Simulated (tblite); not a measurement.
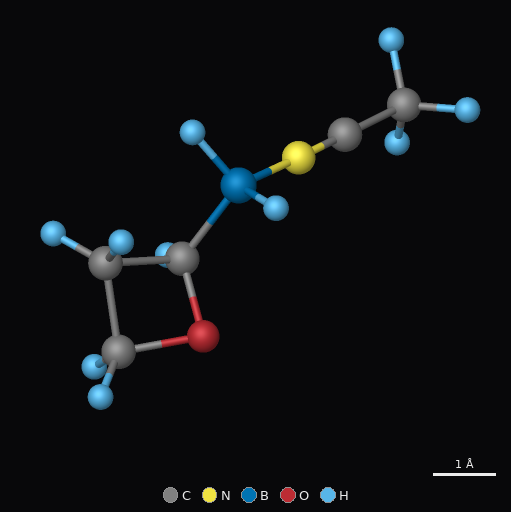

Starting structure of C$_{5}$H$_{10}$BNO. The picture is a ball-and-stick view, seen from a free direction.

These are results of tblite, GFN2-xTB geometry optimisation, gas phase, not measurements.

```xyz
18

C     3.9254    0.0457   -0.0420
C     2.4694    0.3140   -0.1985
N     1.3444    0.5046   -0.3178
B    -0.1201    0.7869   -0.5138
C    -1.0060   -0.2770    0.3041
C    -2.4040   -0.2708   -0.3013
C    -2.7242   -0.4935    1.1354
O    -1.5669    0.2219    1.4757
H     4.0554   -0.8048    0.6423
H     4.4362    0.9264    0.3669
H     4.3841   -0.2283   -1.0142
H    -0.4540    0.6863   -1.6481
H    -0.3588    1.9063   -0.1347
H    -0.5722   -1.3009    0.3754
H    -2.6171    0.7444   -0.7129
H    -2.5561   -1.1075   -0.9761
H    -3.6751   -0.0676    1.5204
H    -2.5691   -1.5800    1.4030
```

Predict the outcome.

Answer. After 149 geometry steps the energy has fallen by 22.6 kcal/mol. The largest move after the best rigid fit is that of H17, 1.69 Å. Largest moves by element: H 1.69 Å, O 1.40 Å, C 0.77 Å, B 0.56 Å, N 0.42 Å. Near-neighbour distances that change, for instance: C5–O8 1.391 → 1.458 Å, C1–C2 1.489 → 1.429 Å, B4–C5 1.608 → 1.649 Å, C6–C7 1.489 → 1.527 Å. Among the angles between lasting bonds that change: C2–N3–B4 178.0° → 167.6°, B4–C5–C6 107.5° → 116.9°, N3–B4–C5 110.2° → 102.7°. Among other motions, torsion angles change about B4–C5 by about 45°, C7–O8 by about 35°, C6–C7 by about 35°. The run took 1.5 s on 1 thread of Arm Neoverse N1, with other jobs on the host.

Final geometry:

```xyz
18

C     3.4514    0.0367    0.4118
C     2.2026    0.3990   -0.1814
N     1.2055    0.6982   -0.6676
B    -0.1946    0.9030   -1.0578
C    -0.9460   -0.4217   -0.4246
C    -2.4368   -0.2775   -0.0777
C    -1.9911   -0.5272    1.3612
O    -0.6313   -0.6859    0.9739
H     3.2756   -0.7359    1.1609
H     3.9015    0.9062    0.8917
H     4.1307   -0.3471   -0.3495
H    -0.2560    0.9185   -2.2449
H    -0.5384    1.9185   -0.5420
H    -0.7301   -1.3273   -1.0067
H    -2.8558    0.7070   -0.2667
H    -3.0893   -1.0409   -0.4964
H    -2.1206    0.3171    2.0471
H    -2.3862   -1.4346    1.8324
```

The end point in the same view:

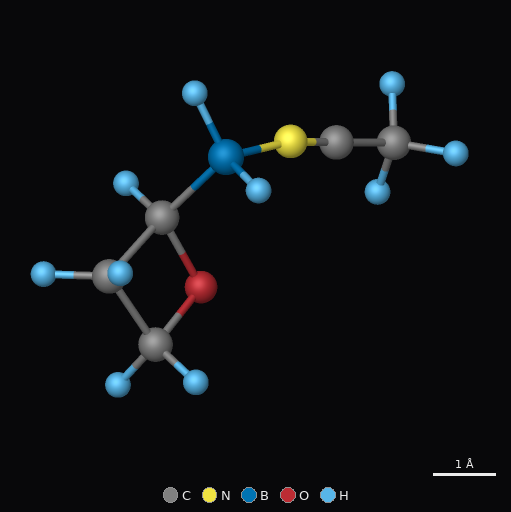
